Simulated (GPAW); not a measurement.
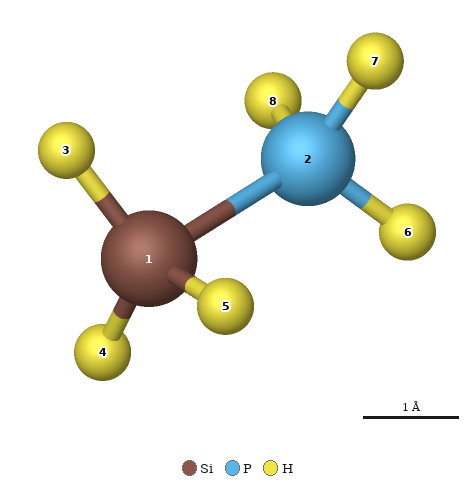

The structure as given in the input (ball-and-stick view, seen at a tilt; atoms are numbered from 1 in the order of the input). Bond lengths as drawn: H–P 1.38 Å, H–Si 1.46 Å and P–Si 2.36 Å.

# Property calculation, with input and output: SiPH₆ (charge +1)

System: SiPH₆, charge +1, SMILES [SiH3][PH3+].
Method: PBE/dzp, RKS, scalar-relativistic datasets (GPAW 26.7.0).

The geometry comes from this level: GFN2-xTB.

## Input file (calc.py)
```python
from ase.io import read
from gpaw import GPAW

# Structure
atoms = read("H6PSi.xyz")
atoms.center(vacuum=4.5)

# DFT calculator
calc = GPAW(mode="lcao", basis="dzp", h=0.18, xc="PBE", charge=1, maxiter=150, txt="-")
atoms.calc = calc

energy = atoms.get_potential_energy()
print(f"Energy                  {energy:.5f} eV")
forces = atoms.get_forces()
print("Forces (eV/Ang)")
for symbol, f in zip(atoms.symbols, forces):
    print(f'{symbol:2} {f[0]:9.4f} {f[1]:9.4f} {f[2]:9.4f}')
homo, lumo = calc.get_homo_lumo()
print(f"HOMO = {homo:.3f} eV")
print(f"LUMO                    {lumo:.3f} eV")
print(f"Gap                     {lumo - homo:.3f} eV")
```

## File H6PSi.xyz
```
8

Si    -0.470960     0.566370    -1.099950
P      0.365010    -0.443380     0.859200
H     -0.094330    -0.437370    -2.091670
H     -1.888550     0.663780    -0.763060
H      0.295360     1.809660    -1.096990
H      0.210770     0.229090     2.051630
H      1.715080    -0.712290     0.918170
H     -0.132380    -1.675860     1.222670
```

Hardware: 1 thread of Arm Neoverse V1, 24 GiB of memory available, shared host.

Launched with:
```bash
python3 -u calc.py | tee calc.out
```

## Log
```
__  _  _
 | _ |_)|_||  |
 |__||  | ||/\| - 26.7.0

units:  Angstrom and eV
cores:  1
OpenMP: False

Versions:
  Python: 3.12.14
  ASE:    3.29.0
  Numpy:  2.5.5
  Scipy:  1.18.1
  Libxc:  7.0.0

        _gpaw.cpython-312-aarch64-linux-gnu.so

Input parameters:
  mode=LCAO(),
  basis={'default': 'dzp'},
  charge=1,
  h=0.18,
  maxiter=150,
  xc=XC(name='PBE')
         .------------------------------.
        /|                              |
       / |                              |
      /  |                              |
     /   |                              |
    /    |                              |
   /     |                              |
  /      |                              |
 *       |                              |
 |       |           H                  |
 |       |                              |
 |       |           P  H               |
 |       |         H   H                |
 |       |      H   Si                  |
 |       |                              |
 |       |          H                   |
 |       .------------------------------.
 |      /                              /
 |     /                              /
 |    /                              /
 |   /                              /
 |  /                              /
 | /                              /
 |/                              /
 *------------------------------*

Atoms  # Å, Bohr magnetons
|   | symbol |        x |        y |        z |    initial magnetic moments |
|---|--------|----------|----------|----------|-----------------------------|
| 0 |     Si | 5.917590 | 6.742230 | 5.491720 | ( 0.0000,  0.0000,  0.0000) |
| 1 |      P | 6.753560 | 5.732480 | 7.450870 | ( 0.0000,  0.0000,  0.0000) |
| 2 |      H | 6.294220 | 5.738490 | 4.500000 | ( 0.0000,  0.0000,  0.0000) |
| 3 |      H | 4.500000 | 6.839640 | 5.828610 | ( 0.0000,  0.0000,  0.0000) |
| 4 |      H | 6.683910 | 7.985520 | 5.494680 | ( 0.0000,  0.0000,  0.0000) |
| 5 |      H | 6.599320 | 6.404950 | 8.643300 | ( 0.0000,  0.0000,  0.0000) |
| 6 |      H | 8.103630 | 5.463570 | 7.509840 | ( 0.0000,  0.0000,  0.0000) |
| 7 |      H | 6.256170 | 4.500000 | 7.814340 | ( 0.0000,  0.0000,  0.0000) |

Unit cell  # Å
| periodic |         x |         y |         z |   lengths |    angles |
|----------|-----------|-----------|-----------|-----------|-----------|
|       no | 12.603630 |  0.000000 |  0.000000 | 12.603630 | 90.000000 |
|       no |  0.000000 | 12.485520 |  0.000000 | 12.485520 | 90.000000 |
|       no |  0.000000 |  0.000000 | 13.143300 | 13.143300 | 90.000000 |

Number of symmetries: 1
Symmetry operations  # r_c * U_cc + t_c -> r_c
|   | kind |            matrix            |
|---|------|------------------------------|
| 0 |  E   |  1, 0, 0,  0, 1, 0,  0, 0, 1 |

BZ-sampling:
  Number of BZ points: 1
  Number of IBZ points: 1

  Monkhorst-Pack size: [1, 1, 1]
  Monkhorst-Pack shift: [0, 0, 0]

K-points  # in reciprocal-cell coordinates
|   |                                coordinates |     weight |
|---|--------------------------------------------|------------|
| 0 | (  0.00000000,   0.00000000,   0.00000000) | 1.00000000 |

basis functions: 56
Spin-components: 1 (collinear spins)
Bands:           13
Projectors:      28
Spin-degeneracy: 2
Datatype:        <class 'float'>

  Storage: CPU
  Wave functions: 5_824 bytes (5_824 per core)

Parallelization:
  kpt:    1
  domain: 1
  band:   1

Density:
  Valence electrons: 15.0
  Components: 1
  Grid points: [72 68 72]
  Charge: 1.0  # |e|

Potential:
  Grid points: [72 68 72]

species:
  Si:
    name:    Silicon
    Z:       14.0
    valence: 4
    core:    10
    charge:  0.0  # [|e|]
    file:    Si.PBE.gz
    compensation charges:
      type: gauss
      rc: 0.33  # [Å]
      lmax: 2
    cutoffs:
      filter: 1.86  # [Å]
      core: 2.06  # [Å]
    projectors
    | kind |    occ | energy [eV] | rcut [Å] |
    |------|--------|-------------|----------|
    |   3s |  2.000 |     -10.812 |    1.058 |
    |   3p |  2.000 |      -4.081 |    1.058 |
    |    s |        |      16.399 |    1.058 |
    |    p |        |      23.130 |    1.058 |
    |    d |        |       0.000 |    1.058 |

    LCAO basis set for Si:
      Name: dzp
      File: Si.dzp.basis.gz
      Number of radial functions: 5
      Number of spherical harmonics: 13
        l=0, rc=6.8594 Bohr: 3s-sz confined orbital
        l=1, rc=9.0625 Bohr: 3p-sz confined orbital
        l=0, rc=3.8906 Bohr: 3s-dz split-valence wave
        l=1, rc=5.2344 Bohr: 3p-dz split-valence wave
        l=2, rc=9.0625 Bohr: d-type Gaussian polarization
      Number of RI-basis functions 0

  P:
    name:    Phosphorus
    Z:       15.0
    valence: 5
    core:    10
    charge:  0.0  # [|e|]
    file:    P.PBE.gz
    compensation charges:
      type: gauss
      rc: 0.30  # [Å]
      lmax: 2
    cutoffs:
      filter: 1.69  # [Å]
      core: 1.81  # [Å]
    projectors
    | kind |    occ | energy [eV] | rcut [Å] |
    |------|--------|-------------|----------|
    |   3s |  2.000 |     -13.968 |    0.953 |
    |   3p |  3.000 |      -5.506 |    0.953 |
    |    s |        |      13.244 |    0.953 |
    |    p |        |      21.705 |    0.953 |
    |    d |        |       0.000 |    0.953 |

    LCAO basis set for P:
      Name: dzp
      File: P.dzp.basis.gz
      Number of radial functions: 5
      Number of spherical harmonics: 13
        l=0, rc=6.0938 Bohr: 3s-sz confined orbital
        l=1, rc=7.7031 Bohr: 3p-sz confined orbital
        l=0, rc=3.4375 Bohr: 3s-dz split-valence wave
        l=1, rc=4.4688 Bohr: 3p-dz split-valence wave
        l=2, rc=7.7031 Bohr: d-type Gaussian polarization
      Number of RI-basis functions 0

  H:
    name:    Hydrogen
    Z:       1.0
    valence: 1
    core:    0
    charge:  0.0  # [|e|]
    file:    H.PBE.gz
    compensation charges:
      type: gauss
      rc: 0.15  # [Å]
      lmax: 2
    cutoffs:
      filter: 0.85  # [Å]
      core: 0.53  # [Å]
    projectors
    | kind |    occ | energy [eV] | rcut [Å] |
    |------|--------|-------------|----------|
    |   1s |  1.000 |      -6.494 |    0.476 |
    |    s |        |      20.717 |    0.476 |
    |    p |        |       0.000 |    0.476 |

    LCAO basis set for H:
      Name: dzp
      File: H.dzp.basis.gz
      Number of radial functions: 3
      Number of spherical harmonics: 5
        l=0, rc=6.4219 Bohr: 1s-sz confined orbital
        l=0, rc=3.6094 Bohr: 1s-dz split-valence wave
        l=1, rc=6.4219 Bohr: p-type Gaussian polarization
      Number of RI-basis functions 0

Reference energy: -17264.198882  # eV

eigensolver:
  <gpaw.new.lcao.eigensolver.LCAOEigensolver object at 0xe64bb2babb00>
density mixing:
  MSR1-Mixer
  Pratt-step length: 0.05
  Maximum mixing coefficient: 0.75
  Old densities: 10
  SVD Regularization: 0.005
  Good broyden scale: 1.0
  Trust region scale: 1.0
  Backstep threshold: 4.0
  History deletion threshold: 6.0
  Fourier metric: weight=20.0, sigma=0.015

occupation numbers:
  # Zero width

FastPoissonSolver using
    Stencil: 6*3+1=19 point O(h^6) finite-difference Laplacian
    FFT axes: []
    FST axes: [np.int64(1), np.int64(0), np.int64(2)]

xc functional:
  name: PBE with 2 nearest neighbor stencil
interpolation: tri-quintic # 5. degree polynomial

         .------------------------------.
        /|                              |
       / |                              |
      /  |                              |
     /   |                              |
    /    |                              |
   /     |                              |
  /      |                              |
 *       |                              |
 |       |           H                  |
 |       |                              |
 |       |           P  H               |
 |       |         H   H                |
 |       |      H   Si                  |
 |       |                              |
 |       |          H                   |
 |       .------------------------------.
 |      /                              /
 |     /                              /
 |    /                              /
 |   /                              /
 |  /                              /
 | /                              /
 |/                              /
 *------------------------------*

Atoms  # Å, Bohr magnetons
|   | symbol |        x |        y |        z |    initial magnetic moments |
|---|--------|----------|----------|----------|-----------------------------|
| 0 |     Si | 5.917590 | 6.742230 | 5.491720 | ( 0.0000,  0.0000,  0.0000) |
| 1 |      P | 6.753560 | 5.732480 | 7.450870 | ( 0.0000,  0.0000,  0.0000) |
| 2 |      H | 6.294220 | 5.738490 | 4.500000 | ( 0.0000,  0.0000,  0.0000) |
| 3 |      H | 4.500000 | 6.839640 | 5.828610 | ( 0.0000,  0.0000,  0.0000) |
| 4 |      H | 6.683910 | 7.985520 | 5.494680 | ( 0.0000,  0.0000,  0.0000) |
| 5 |      H | 6.599320 | 6.404950 | 8.643300 | ( 0.0000,  0.0000,  0.0000) |
| 6 |      H | 8.103630 | 5.463570 | 7.509840 | ( 0.0000,  0.0000,  0.0000) |
| 7 |      H | 6.256170 | 4.500000 | 7.814340 | ( 0.0000,  0.0000,  0.0000) |

Unit cell  # Å
| periodic |         x |         y |         z |   lengths |    angles |
|----------|-----------|-----------|-----------|-----------|-----------|
|       no | 12.603630 |  0.000000 |  0.000000 | 12.603630 | 90.000000 |
|       no |  0.000000 | 12.485520 |  0.000000 | 12.485520 | 90.000000 |
|       no |  0.000000 |  0.000000 | 13.143300 | 13.143300 | 90.000000 |

Number of symmetries: 1
Symmetry operations  # r_c * U_cc + t_c -> r_c
|   | kind |            matrix            |
|---|------|------------------------------|
| 0 |  E   |  1, 0, 0,  0, 1, 0,  0, 0, 1 |

BZ-sampling:
  Number of BZ points: 1
  Number of IBZ points: 1

  Monkhorst-Pack size: [1, 1, 1]
  Monkhorst-Pack shift: [0, 0, 0]

K-points  # in reciprocal-cell coordinates
|   |                                coordinates |     weight |
|---|--------------------------------------------|------------|
| 0 | (  0.00000000,   0.00000000,   0.00000000) | 1.00000000 |

basis functions: 56
Spin-components: 1 (collinear spins)
Bands:           13
Projectors:      28
Spin-degeneracy: 2
Datatype:        <class 'float'>

  Storage: CPU
  Wave functions: 5_824 bytes (5_824 per core)

Parallelization:
  kpt:    1
  domain: 1
  band:   1

Density:
  Valence electrons: 15.0
  Components: 1
  Grid points: [72 68 72]
  Charge: 1.0  # |e|

Potential:
  Grid points: [72 68 72]

species:
  Si:
    name:    Silicon
    Z:       14.0
    valence: 4
    core:    10
    charge:  0.0  # [|e|]
    file:    Si.PBE.gz
    compensation charges:
      type: gauss
      rc: 0.33  # [Å]
      lmax: 2
    cutoffs:
      filter: 1.86  # [Å]
      core: 2.06  # [Å]
    projectors
    | kind |    occ | energy [eV] | rcut [Å] |
    |------|--------|-------------|----------|
    |   3s |  2.000 |     -10.812 |    1.058 |
    |   3p |  2.000 |      -4.081 |    1.058 |
    |    s |        |      16.399 |    1.058 |
    |    p |        |      23.130 |    1.058 |
    |    d |        |       0.000 |    1.058 |

    LCAO basis set for Si:
      Name: dzp
      File: Si.dzp.basis.gz
      Number of radial functions: 5
      Number of spherical harmonics: 13
        l=0, rc=6.8594 Bohr: 3s-sz confined orbital
        l=1, rc=9.0625 Bohr: 3p-sz confined orbital
        l=0, rc=3.8906 Bohr: 3s-dz split-valence wave
        l=1, rc=5.2344 Bohr: 3p-dz split-valence wave
        l=2, rc=9.0625 Bohr: d-type Gaussian polarization
      Number of RI-basis functions 0

  P:
    name:    Phosphorus
    Z:       15.0
    valence: 5
    core:    10
    charge:  0.0  # [|e|]
    file:    P.PBE.gz
    compensation charges:
      type: gauss
      rc: 0.30  # [Å]
      lmax: 2
    cutoffs:
      filter: 1.69  # [Å]
      core: 1.81  # [Å]
    projectors
    | kind |    occ | energy [eV] | rcut [Å] |
    |------|--------|-------------|----------|
    |   3s |  2.000 |     -13.968 |    0.953 |
    |   3p |  3.000 |      -5.506 |    0.953 |
    |    s |        |      13.244 |    0.953 |
    |    p |        |      21.705 |    0.953 |
    |    d |        |       0.000 |    0.953 |

    LCAO basis set for P:
      Name: dzp
      File: P.dzp.basis.gz
      Number of radial functions: 5
      Number of spherical harmonics: 13
        l=0, rc=6.0938 Bohr: 3s-sz confined orbital
        l=1, rc=7.7031 Bohr: 3p-sz confined orbital
        l=0, rc=3.4375 Bohr: 3s-dz split-valence wave
        l=1, rc=4.4688 Bohr: 3p-dz split-valence wave
        l=2, rc=7.7031 Bohr: d-type Gaussian polarization
      Number of RI-basis functions 0

  H:
    name:    Hydrogen
    Z:       1.0
    valence: 1
    core:    0
    charge:  0.0  # [|e|]
    file:    H.PBE.gz
    compensation charges:
      type: gauss
      rc: 0.15  # [Å]
      lmax: 2
    cutoffs:
      filter: 0.85  # [Å]
      core: 0.53  # [Å]
    projectors
    | kind |    occ | energy [eV] | rcut [Å] |
    |------|--------|-------------|----------|
    |   1s |  1.000 |      -6.494 |    0.476 |
    |    s |        |      20.717 |    0.476 |
    |    p |        |       0.000 |    0.476 |

    LCAO basis set for H:
      Name: dzp
      File: H.dzp.basis.gz
      Number of radial functions: 3
      Number of spherical harmonics: 5
        l=0, rc=6.4219 Bohr: 1s-sz confined orbital
        l=0, rc=3.6094 Bohr: 1s-dz split-valence wave
        l=1, rc=6.4219 Bohr: p-type Gaussian polarization
      Number of RI-basis functions 0

Reference energy: -17264.198882  # eV

eigensolver:
  <gpaw.new.lcao.eigensolver.LCAOEigensolver object at 0xe64bb2a69df0>
density mixing:
  MSR1-Mixer
  Pratt-step length: 0.05
  Maximum mixing coefficient: 0.75
  Old densities: 10
  SVD Regularization: 0.005
  Good broyden scale: 1.0
  Trust region scale: 1.0
  Backstep threshold: 4.0
  History deletion threshold: 6.0
  Fourier metric: weight=20.0, sigma=0.015

occupation numbers:
  # Zero width

FastPoissonSolver using
    Stencil: 6*3+1=19 point O(h^6) finite-difference Laplacian
    FFT axes: []
    FST axes: [np.int64(1), np.int64(0), np.int64(2)]

xc functional:
  name: PBE with 2 nearest neighbor stencil
interpolation: tri-quintic # 5. degree polynomial

Initialization done in: 6.841 s

convergence criteria:
- Maximum [total energy] change in last 3 cyles: 0.0005 eV / valence electron
- Maximum integral of absolute [dens]ity change: 0.0001 electrons / valence electron
- Maximum integral of absolute [eigenst]ate change: 4e-08 eV^2 / valence electron
maximum number of iterations: 150

SCF iterations
|iter     |     time |      energy | eigst |  dens |
|---------|----------|-------------|-------|-------|
|iter:   1| 00:00:07 |  -24.936335 |      c|       |
|iter:   2| 00:00:08 |  -24.718488 |      c| -0.56 |
|iter:   3| 00:00:09 |  -23.094527 |      c| -0.58 |
|iter:   4| 00:00:09 |  -23.028386 |      c| -1.23 |
|iter:   5| 00:00:10 |  -23.028369 |      c| -2.10 |
|iter:   6| 00:00:11 |  -23.028427c|      c| -2.55 |
|iter:   7| 00:00:12 |  -23.028429c|      c| -3.26 |
|iter:   8| 00:00:13 |  -23.028429c|      c| -4.26c|

Converged in 8 steps
SCF loop duration: 5.811 s (0.726 s/step)
Energy contributions relative to reference atoms: (reference = -17264.198882)

Energy contributions:
  Kinetic:          22.998118
  Coulomb:         -25.572798
  Zero:             -0.104138
  External:          0.000000
  Xc:              -20.349612
  Entropy:           0.000000
  Spinorbit:         0.000000
  ----------------------------
  Free energy:     -23.028429
  Extrapolated:    -23.028429

dipole moment: (6.454514, 6.094126, 6.747192)  # |e|*Ang

Fermi level: -10.513
Eigenvalues  # (at kpt = [0.000, 0.000, 0.000])
| band index |      eig [eV] | occ [0-2] |
|------------|---------------|-----------|
|          0 |       -23.262 |     2.000 |
|          1 |       -19.227 |     2.000 |
|          2 |       -16.321 |     2.000 |
|          3 |       -16.319 |     2.000 |
|          4 |       -14.560 |     2.000 |
|          5 |       -14.322 |     2.000 |
|          6 |       -14.319 |     2.000 |
|          7 |        -6.707 |     0.000 |
|          8 |        -6.169 |     0.000 |
|          9 |        -6.166 |     0.000 |
|         10 |        -4.736 |     0.000 |
|         11 |        -3.993 |     0.000 |
|         12 |        -3.989 |     0.000 |

Gap: 7.612 eV
Transition (v -> c):
  (s=0, k=0, n=6, [0.00, 0.00, 0.00]) -> (s=0, k=0, n=7, [0.00, 0.00, 0.00])
No difference between direct/indirect transitions
vacuum-level: 0.000  # V
Energy                  -23.02843 eV

Forces  # eV/Ang
|        x |        y |        z |
|----------|----------|----------|
|  0.22762 | -0.27896 |  0.52832 |  # Si   0
| -0.38438 |  0.46937 | -0.92820 |  # P    1
|  0.14540 | -0.41655 | -0.48142 |  # H    2
| -0.63964 |  0.06730 |  0.10082 |  # H    3
|  0.31534 |  0.56572 | -0.03812 |  # H    4
| -0.29675 |  0.87192 |  0.97556 |  # H    5
|  1.30769 | -0.13707 | -0.22533 |  # H    6
| -0.66125 | -1.15614 |  0.07716 |  # H    7

Force computation time: 0.302  # s
Forces (eV/Ang)
Si    0.2276   -0.2790    0.5283
P    -0.3844    0.4694   -0.9282
H     0.1454   -0.4165   -0.4814
H    -0.6396    0.0673    0.1008
H     0.3153    0.5657   -0.0381
H    -0.2967    0.8719    0.9756
H     1.3077   -0.1371   -0.2253
H    -0.6612   -1.1561    0.0772
HOMO = -14.319 eV
LUMO                    -6.707 eV
Gap                     7.612 eV
```

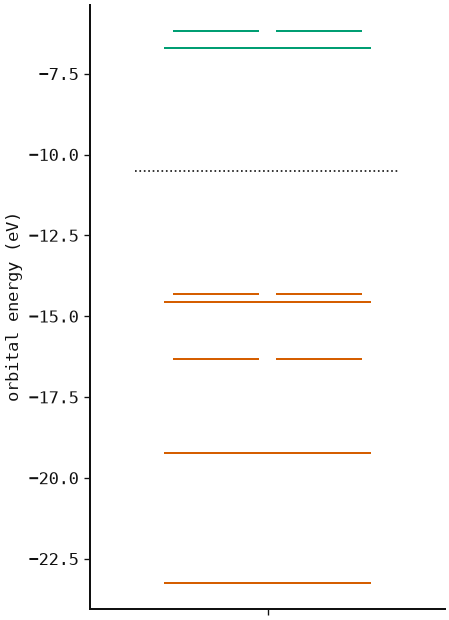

Orbital energies near the frontier; the dotted line parts filled from empty levels, and levels within 0.02 eV of each other stand side by side. Highest filled −14.32 eV, lowest empty −6.71 eV, 7.61 eV apart.

## Results in brief

- outcome: converged
- energy relative to the program's reference atoms: −23.0284 eV
- basis functions: 56
- largest force: 1.342 eV/Å
- HOMO: −14.32 eV
- LUMO: −6.71 eV
- wall time: 14 s
- peak memory: 0.91 GiB
